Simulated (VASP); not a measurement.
## IrS: a set of VASP runs

Several runs on IrS, each with its own level, job or cell. The steps: relaxation of the start cell, second relaxation, reference run, self-consistent run (PBE, cell compressed, through ASE), changed input and core-level energies (RPBE + D3(BJ) + U), changed input. The cell is generated by rule, not measured, and may not be a known phase. Left out of this account: 2 further runs (fields and self-consistent run: it ended without a result to show).

Method: PBE, no spin polarisation; plane waves and PAW (Ir, S), in the first sound run; inputs show where later runs differ, in VASP 6.6.1.

## (1) Starting point

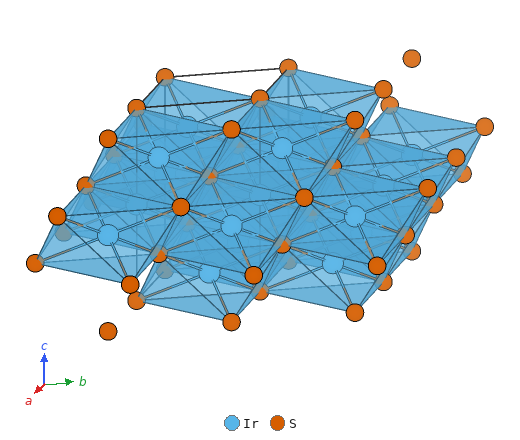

The starting structure, seen slightly off an axis (iridium blue, sulfur orange). 2×2×1 cells are drawn. This picture shows the conventional cell, with its axes. Bonds to atoms that aren't drawn are left out. Some periodic images of atoms are drawn too.

## (2) Relaxation of the start cell

Properties are meant for the cell that this level of theory prefers, so cell and atoms are relaxed first (ISIF = 3) until forces and stress are small; EDIFFG sets the threshold. PBE, the usual starting point, adds the gradient of the density.

Input file INCAR:

```
SYSTEM = IrS
PREC = Accurate
ENCUT = 400
EDIFF = 1E-06
NELM = 100
ISMEAR = -1
SIGMA = 0.05
LREAL = .FALSE.
ALGO = Normal
GGA = PE
LORBIT = 11
LWAVE = .FALSE.
LCHARG = .FALSE.
IBRION = 2
NSW = 60
ISIF = 3
EDIFFG = -0.01
```

Input file POSCAR:

```
IrS
1.0
    2.2179514900      1.2805348900      2.2709835000
   -2.2179514900      1.2805348900      2.2709835000
    0.0000000000     -2.5610697800      2.2709835000
Ir S
1 1
Direct
    0.5000000000      0.5000000000      0.5000000000
    0.0000000000      0.0000000000      0.0000000000
```

Input file KPOINTS:

```
Automatic mesh
0
Gamma
8 8 8
0 0 0
```

PAW data sets: Ir and S (PBE family, release 64).

On the command line:

```
> mpirun -np 1 vasp_std
```

The program printed:

```text
[banner, memory and clock lines left out]
running    1 mpi-ranks, on    1 nodes
 distrk:  each k-point on    1 cores,    1 groups
 distr:  one band on    1 cores,    1 groups

 POSCAR found type information on POSCAR IrS
 POSCAR found :  2 types and       2 ions
 LDA part: xc-table for (Slater+PW92), standard interpolation
 POSCAR, INCAR and KPOINTS ok, starting setup
 FFT: planning ... GRIDC
 FFT: planning ... GRID_SOFT
 FFT: planning ... GRID
 WAVECAR not read
 entering main loop
       N       E                     dE             d eps       ncg     rms          rms(c)
DAV:   1     0.785520928215E+02    0.78552E+02   -0.53725E+03  1430   0.941E+02
DAV:   2    -0.549375414548E+01   -0.84046E+02   -0.77079E+02  1468   0.252E+02
DAV:   3    -0.110253261090E+02   -0.55316E+01   -0.49313E+01  1774   0.595E+01
DAV:   4    -0.111813743712E+02   -0.15605E+00   -0.15496E+00  1717   0.116E+01
DAV:   5    -0.111856920427E+02   -0.43177E-02   -0.43154E-02  1855   0.175E+00    0.105E+01
DAV:   6    -0.109951880767E+02    0.19050E+00   -0.45681E+00  1957   0.240E+01    0.778E+00
DAV:   7    -0.106832919976E+02    0.31190E+00   -0.14155E+00  1949   0.132E+01    0.357E+00
DAV:   8    -0.106649128490E+02    0.18379E-01   -0.14953E-01  1771   0.442E+00    0.120E+00
DAV:   9    -0.106645583214E+02    0.35453E-03   -0.33680E-03  1658   0.646E-01    0.588E-01
DAV:  10    -0.106641045053E+02    0.45382E-03   -0.27113E-03  1697   0.692E-01    0.828E-02
DAV:  11    -0.106641000521E+02    0.44531E-05   -0.55684E-05  1672   0.873E-02    0.734E-02
DAV:  12    -0.106641055825E+02   -0.55304E-05   -0.12104E-05  1652   0.300E-02    0.723E-03
DAV:  13    -0.106641052375E+02    0.34497E-06   -0.11292E-06   865   0.125E-02
   1 F= -.10664105E+02 E0= -.10650521E+02  d E =-.106641E+02
 curvature:   0.00 expect dE= 0.000E+00 dE for cont linesearch  0.000E+00
 trial: gam= 0.00000 g(F)=  0.444E-59 g(S)=  0.325E+01 ort = 0.000E+00 (trialstep = 0.100E+01)
 search vector abs. value=  0.325E+01
 bond charge predicted
       N       E                     dE             d eps       ncg     rms          rms(c)
DAV:   1    -0.296753355928E+02   -0.19011E+02   -0.59205E+02  1561   0.341E+02    0.828E+01
DAV:   2    -0.133221613813E+02    0.16353E+02   -0.38830E+01  1677   0.851E+01    0.156E+01
DAV:   3    -0.111347150586E+02    0.21874E+01   -0.25435E+00  1703   0.148E+01    0.727E+00
DAV:   4    -0.106481738493E+02    0.48654E+00   -0.10801E+00  1653   0.107E+01    0.723E+00
DAV:   5    -0.106584693546E+02   -0.10296E-01   -0.61642E-02  1695   0.204E+00    0.572E-01
DAV:   6    -0.106525311288E+02    0.59382E-02   -0.22174E-02  1567   0.125E+00    0.351E-01
DAV:   7    -0.106524724154E+02    0.58713E-04   -0.83150E-04  1698   0.322E-01    0.111E-01
DAV:   8    -0.106525100849E+02   -0.37670E-04   -0.47653E-05  1734   0.726E-02    0.207E-02
DAV:   9    -0.106525079364E+02    0.21485E-05   -0.87997E-06  1645   0.272E-02    0.577E-03
DAV:  10    -0.106525080099E+02   -0.73449E-07   -0.42078E-07   886   0.765E-03
   2 F= -.10652508E+02 E0= -.10647697E+02  d E =0.115972E-01
[... from here on, the cycles between the ionic steps are left out ...]
   3 F= -.11836499E+02 E0= -.11827937E+02  d E =-.117239E+01
   4 F= -.11839515E+02 E0= -.11831186E+02  d E =-.117541E+01
   5 F= -.11839937E+02 E0= -.11831767E+02  d E =-.117583E+01
   6 F= -.11897163E+02 E0= -.11888679E+02  d E =-.572267E-01
   7 F= -.12013785E+02 E0= -.12005025E+02  d E =-.173848E+00
   8 F= -.12030188E+02 E0= -.12023943E+02  d E =-.190251E+00
   9 F= -.12059013E+02 E0= -.12053128E+02  d E =-.288245E-01
  10 F= -.12092914E+02 E0= -.12088707E+02  d E =-.627261E-01
  11 F= -.12093178E+02 E0= -.12088859E+02  d E =-.629900E-01
  12 F= -.12093165E+02 E0= -.12088881E+02  d E =-.629764E-01
  13 F= -.12093216E+02 E0= -.12088902E+02  d E =-.516236E-04
  14 F= -.12093355E+02 E0= -.12088946E+02  d E =-.190464E-03
  15 F= -.12093566E+02 E0= -.12088949E+02  d E =-.401113E-03
  16 F= -.12093794E+02 E0= -.12088735E+02  d E =-.629904E-03
  17 F= -.12094027E+02 E0= -.12088256E+02  d E =-.862086E-03
  18 F= -.12095105E+02 E0= -.12088972E+02  d E =-.194032E-02
  19 F= -.12090226E+02 E0= -.12085970E+02  d E =0.293863E-02
  20 F= -.12095850E+02 E0= -.12090053E+02  d E =-.268499E-02
  21 F= -.12095770E+02 E0= -.12090990E+02  d E =-.260578E-02
  22 F= -.12095783E+02 E0= -.12091009E+02  d E =-.126946E-04
  23 F= -.12095818E+02 E0= -.12091069E+02  d E =-.476579E-04
  24 F= -.12095878E+02 E0= -.12091173E+02  d E =-.107518E-03
  25 F= -.12095953E+02 E0= -.12091331E+02  d E =-.183068E-03
  26 F= -.12095912E+02 E0= -.12091427E+02  d E =-.141987E-03
  27 F= -.12095968E+02 E0= -.12091409E+02  d E =-.198089E-03
  28 F= -.12096056E+02 E0= -.12091494E+02  d E =-.871177E-04
  29 F= -.12096312E+02 E0= -.12091741E+02  d E =-.343953E-03
  30 F= -.12096808E+02 E0= -.12092219E+02  d E =-.839574E-03
  31 F= -.12097728E+02 E0= -.12093103E+02  d E =-.175960E-02
  32 F= -.12099285E+02 E0= -.12094586E+02  d E =-.331631E-02
  33 F= -.12101282E+02 E0= -.12096434E+02  d E =-.531331E-02
  34 F= -.12100968E+02 E0= -.12095829E+02  d E =-.499929E-02
 curvature:   0.21 expect dE= 0.876E-03 dE for cont linesearch  0.623E-03
 ZBRENT: bracketing found
 ZBRENT: interpolating
 opt :   0.3943  next Energy=   -12.101861 (dE=-0.589E-02)
 bond charge predicted
       N       E                     dE             d eps       ncg     rms          rms(c)
DAV:   1    -0.121058133231E+02   -0.48457E-02   -0.13291E-01  1484   0.497E+00    0.488E-01
DAV:   2    -0.121023411495E+02    0.34722E-02   -0.11344E-02  1674   0.150E+00    0.229E-01
DAV:   3    -0.121018970657E+02    0.44408E-03   -0.62253E-04  1617   0.214E-01    0.110E-01
DAV:   4    -0.121018313174E+02    0.65748E-04   -0.34780E-04  1690   0.197E-01    0.518E-02
DAV:   5    -0.121018358897E+02   -0.45723E-05   -0.15645E-05  1583   0.329E-02    0.212E-02
DAV:   6    -0.121018381764E+02   -0.22866E-05   -0.42302E-06  1632   0.186E-02    0.396E-03
DAV:   7    -0.121018380011E+02    0.17526E-06   -0.34319E-07   799   0.783E-03
  35 F= -.12101838E+02 E0= -.12096857E+02  d E =-.586961E-02
 curvature:  -0.19 expect dE=-0.251E-06 dE for cont linesearch -0.110E-06
 trial: gam= 0.00000 g(F)=  0.976E-60 g(S)=  0.131E-05 ort =-0.156E-03 (trialstep = 0.811E-01)
 search vector abs. value=  0.131E-05
 reached required accuracy - stopping structural energy minimisation
```

Wall time 13 min (1 MPI rank of AMD EPYC 7R43, shared host); peak memory 0.12 GiB.

The logs omit lines about the potential files and the build; timing stands in the text.

From OUTCAR (step 2):

```text
ion  position               nearest neighbor table
   1  0.500  0.500  0.500-   2 2.80   2 2.80   2 2.80   2 2.80   2 2.80   2 2.80
   2  0.000  0.000  0.000-   1 2.80   1 2.80   1 2.80   1 2.80   1 2.80   1 2.80

  LATTYP: Found a trigonal (rhomboedric) cell.
 ALAT       =     3.4229292242
 COS(alpha) =     0.1602727563

 Subroutine GETGRP returns: Found 12 space group operations
 (whereof 12 operations were pure point group operations)

The static configuration has the point symmetry D_3d.

 Found     65 irreducible k-points:

   k-points           NKPTS =     65   k-points in BZ     NKDIM =     65   number of bands    NBANDS=     11

   dimension x,y,z NGX =    24 NGY =   24 NGZ =   24
   dimension x,y,z NGXF=    48 NGYF=   48 NGZF=   48

   ENCUT  =  400.0 eV  29.40 Ry    5.42 a.u.   5.58  5.58  5.58*2*pi/ulx,y,z

   NELECT =      15.0000    total number of electrons

 k-points in reciprocal lattice and weights: Automatic mesh
   0.00000000  0.00000000  0.00000000       0.002
   0.12500000  0.00000000  0.00000000       0.012
   0.25000000  0.00000000  0.00000000       0.012
   0.37500000  0.00000000  0.00000000       0.012
   0.50000000  0.00000000  0.00000000       0.006
   0.12500000  0.12500000  0.00000000       0.012
   0.25000000  0.12500000  0.00000000       0.023
   0.37500000  0.12500000  0.00000000       0.023
   0.50000000  0.12500000 -0.00000000       0.023
[...]
-0.37500000  0.50000000  0.37500000       0.012
   0.50000000  0.50000000  0.50000000       0.002

 average (electrostatic) potential at core
       1 -49.1526       2 -84.4230

 E-fermi :   8.7573

 k-point     1 :       0.0000    0.0000    0.0000
  band No.  band energies     occupation
    ...
      5       5.9716      2.00000
      6       6.1780      2.00000
      7       6.3711      2.00000
      8       6.3711      2.00000
      9       6.8753      2.00000
     10      11.5031      0.00000
     11      19.3132      0.00000

 k-point     2 :       0.1250    0.0000    0.0000
  band No.  band energies     occupation
    ...
      5       5.9622      2.00000
      6       6.2624      2.00000
      7       6.8329      2.00000
      8       7.9846      2.00000
      9       8.2132      1.99996
     10      12.5616      0.00000
     11      18.6335      0.00000

 k-point     3 :       0.2500    0.0000    0.0000
  band No.  band energies     occupation
    ...
      3       3.4385      2.00000
      4       3.8282      2.00000
      5       6.4771      2.00000
      6       6.8297      2.00000
      7       7.2206      2.00000
      8       9.9842      0.00000
      9      10.0642      0.00000
     10      14.0711      0.00000
     11      17.0654      0.00000

  Total       -0.0049288     -0.0049288     -0.0023578      0.0000000     -0.0000000     -0.0000000
  in kB       -0.2615835     -0.2615835     -0.1251353      0.0000000     -0.0000000     -0.0000000
  external PRESSURE =      -0.2161008 kB  Pullay stress =       0.0000000 kB

  energy-cutoff  :      400.00
  volume of cell :       30.19
      direct lattice vectors                 reciprocal lattice vectors
     1.786188456  1.031256386  2.731474352     0.279925670  0.161615161  0.122034217
    -1.786188456  1.031256386  2.731474352    -0.279925670  0.161615161  0.122034217
     0.000000000 -2.062512772  2.731474352    -0.000000000 -0.323230322  0.122034217

 POSITION                                       TOTAL-FORCE (eV/Angst)
 -----------------------------------------------------------------------------------
      0.00000      0.00000      4.09721        -0.000000     -0.000000     -0.000000
      0.00000      0.00000      0.00000         0.000000      0.000000      0.000000
 -----------------------------------------------------------------------------------
    total drift:                               -0.000000      0.000000     -0.000000

  FREE ENERGIE OF THE ION-ELECTRON SYSTEM (eV)
  ---------------------------------------------------
  free  energy   TOTEN  =       -12.1018380011 eV

  energy  without entropy=      -12.0918752092  energy(sigma->0) =      -12.09685661

 reached required accuracy - stopping structural energy minimisation

 total charge
# of ion       s       p       d       tot
------------------------------------------
    1        0.590   0.433   7.205   8.228
    2        1.316   2.272   0.000   3.588
--------------------------------------------------
tot          1.906   2.705   7.205  11.816

[... 3 further parts left out ...]
```

This run has no spin polarisation, although Ir can carry a moment. Its electron count is odd, so without a moment it is a metal by construction. The k-mesh is coarse for a metal. LASPH is off, so gradient terms of the non-spherical density inside the spheres are left out; for open d or f shells this can shift gaps and moments. After so large a change of volume the plane waves of the start cell no longer fit, so the final stress carries a basis-set error. The run keeps the 12 symmetry operations of its start, so it cannot find a distortion of lower symmetry.

Step by step (22 of 35):

```csv
step,energy less that of the first step (eV),largest force (eV/Å),pressure (GPa),volume (Å³)
1,0.0000,0.0000,-27.06,38.70
3,-1.1724,0.0000,-1.44,29.28
4,-1.1754,0.0000,0.26,29.02
6,-1.2331,0.0000,1.64,28.97
7,-1.3497,0.0000,4.27,29.12
9,-1.3949,0.0000,9.33,28.92
11,-1.4291,0.0000,0.45,30.06
12,-1.4291,0.0000,0.25,30.09
14,-1.4293,0.0000,0.35,30.09
16,-1.4297,0.0000,0.82,30.05
17,-1.4299,0.0000,1.45,30.00
19,-1.4261,0.0000,4.33,29.47
20,-1.4317,0.0000,2.97,29.78
22,-1.4317,0.0000,3.61,29.64
24,-1.4318,0.0000,3.57,29.64
25,-1.4318,0.0000,3.53,29.64
27,-1.4319,0.0000,3.51,29.64
29,-1.4322,0.0000,3.40,29.65
30,-1.4327,0.0000,3.24,29.68
32,-1.4352,0.0000,2.30,29.82
33,-1.4372,0.0000,1.06,30.01
35,-1.4377,0.0000,-0.02,30.19
```

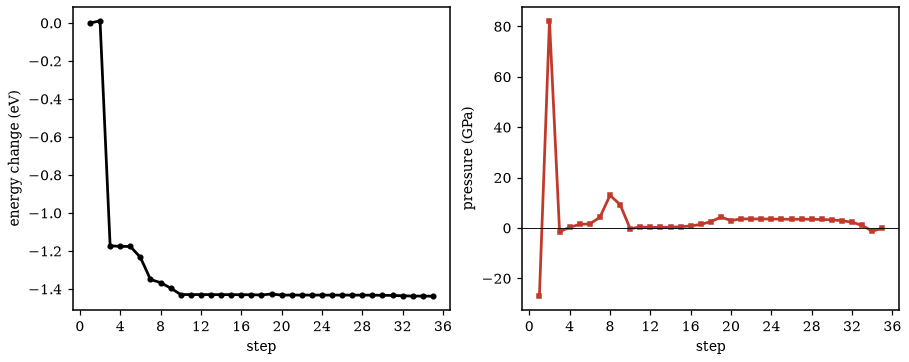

Energy and pressure along the relaxation.

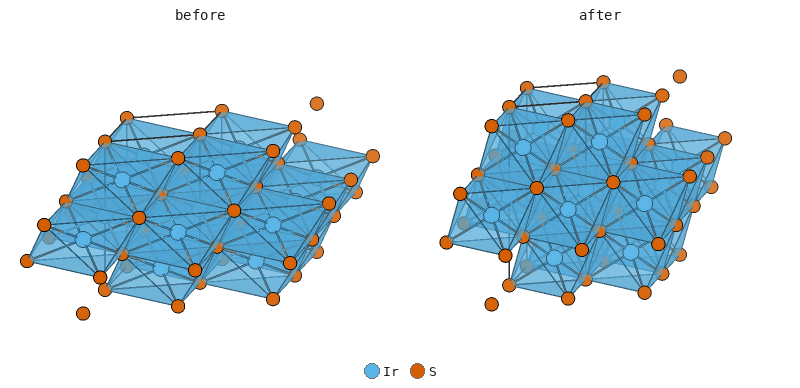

The structure before and after the relaxation, drawn at the same scale. Bonds to atoms that aren't drawn are left out.

```csv
cell as run,before,after,change
a (Å),3.423,3.423,-0.0 %
b (Å),3.423,3.423,-0.0 %
c (Å),3.423,3.423,-0.0 %
α (°),80.78,62.91,-22.1 %
β (°),80.78,62.91,-22.1 %
γ (°),80.78,62.91,-22.1 %
volume (Å³/atom),19.35,15.09,-22.0 %
```

The relaxed structure:

```cif
data_structure
_symmetry_space_group_name_H-M 'P 1'
_symmetry_Int_Tables_number 1
_cell_length_a 3.4227
_cell_length_b 3.4227
_cell_length_c 3.4227
_cell_angle_alpha 62.915
_cell_angle_beta 62.915
_cell_angle_gamma 62.915
_cell_volume 30.19
loop_
_atom_site_label
_atom_site_type_symbol
_atom_site_fract_x
_atom_site_fract_y
_atom_site_fract_z
_atom_site_occupancy
Ir1 Ir 0.50000 0.50000 0.50000 1
S2 S 0.00000 0.00000 0.00000 1
```

This step gave:

| Property | Result |
| --- | --- |
| electrons | 15 |
| bands | 11 |
| irreducible k-points | 65 |
| symmetry operations | 12 |
| free energy (TOTEN) | -12.10 eV |
| energy at zero smearing | -12.10 eV |
| Fermi energy | 8.757 eV |
| pressure | -0.02161 GPa |
| metallic | yes |
| SCF cycles over all ionic steps | 213 |

It ends with forces that vanish by symmetry and a pressure of -0.02 GPa.

(Continued in part 2 of 3.)

[Lines on the potential files, build, host, timing and source positions are cut from VASP's logs without a mark.]

[Logs are printed without paths, hosts, clocks, repeated set-up lines and the standing remarks that a program may print on its own settings, such as how far it seeks lower states.]

[Hosts, paths, dates, database ids (printed as entryN), source tags and the programs' standing remarks are cut or masked in the printed files.]

[A measured line is paired with the nearest computed mode of its activity, which favours agreement.]

[In band tables of VASP the shares of atoms and orbitals are scaled to a sum of 1 inside the atoms' spheres.]
